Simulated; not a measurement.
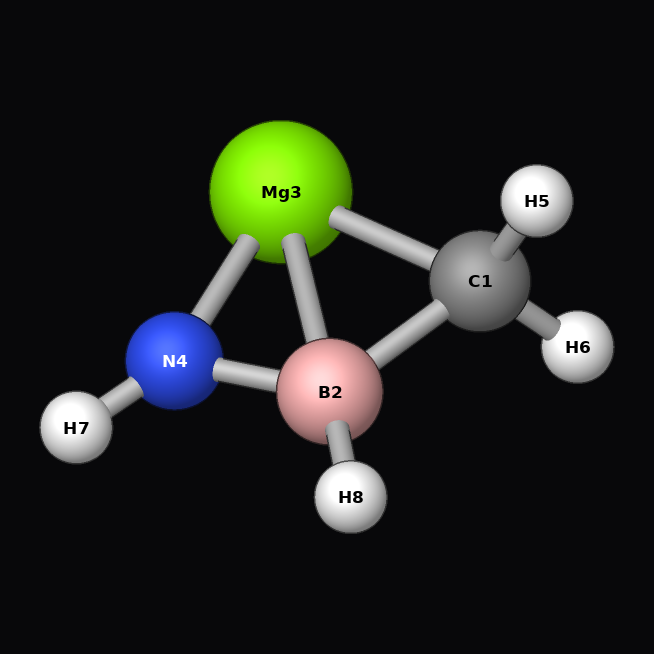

The questions are on Mulliken charges. The geometry was computed by an optimisation with PBE0-D4/def2-TZVP. No frequency run is at hand to confirm it as a minimum. Properties computed with RKS PBE0-D4/def2-TZVP.

Which atom carries the highest charge (most positive or least negative)?

Answer. Mg3 (0.51 e).

And the lowest?

Answer. C1 (−0.66 e).

List the Mulliken charges.

```
atom  value (e)
  C1      −0.66
  B2       0.22
 Mg3       0.51
  N4      −0.54
  H5       0.14
  H6       0.14
  H7       0.20
  H8      −0.01
```

Mulliken values depend strongly on the basis set and can even reverse the polarity of a bond.

Time and hardware: the PBE0-D4/def2-TZVP run behind this (8 atoms in its input) took 17 s on 2 threads of AMD EPYC 7B13. The host was shared, and the program was a development build.
